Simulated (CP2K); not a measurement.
# Acetonitrile: N 1s absorption

Acetonitrile (C₂H₃N) as a free molecule: its N 1s excitations, computed by linear-response time-dependent DFT in CP2K (PBE with 45 % exact exchange, aug-cc-pVTZ basis) at a relaxed geometry; the core level is corrected by the GW2X method. Each line is drawn as a Gaussian of 0.4 eV full width. The dashed line marks the ionisation threshold.

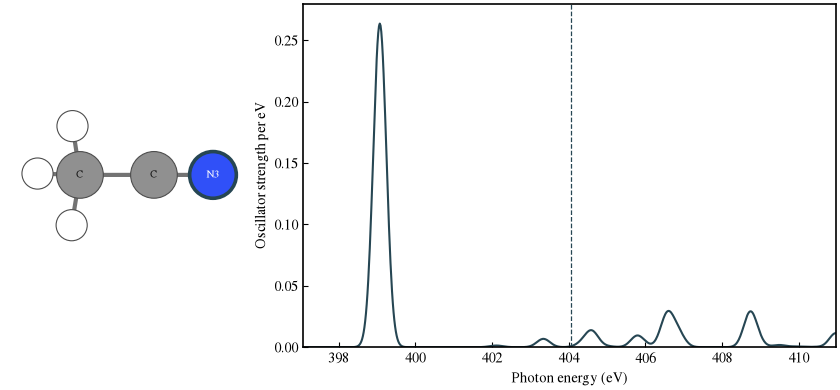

The first maximum lies at 399.1 eV, 5.0 eV below the threshold at 404.1 eV. N 1s lines computed in this way usually lie within about 1 eV of measured ones; vibrations are left out. Past the threshold the finite basis replaces the continuum by separate lines, which shouldn't be read one by one.

Run time: 22 s on 2 threads of Arm Neoverse V2, shared host (CP2K, core-level spectrum, PBEh(45%), all-electron, C2H3N, 6 atoms, basis aug-cc-pVTZ).
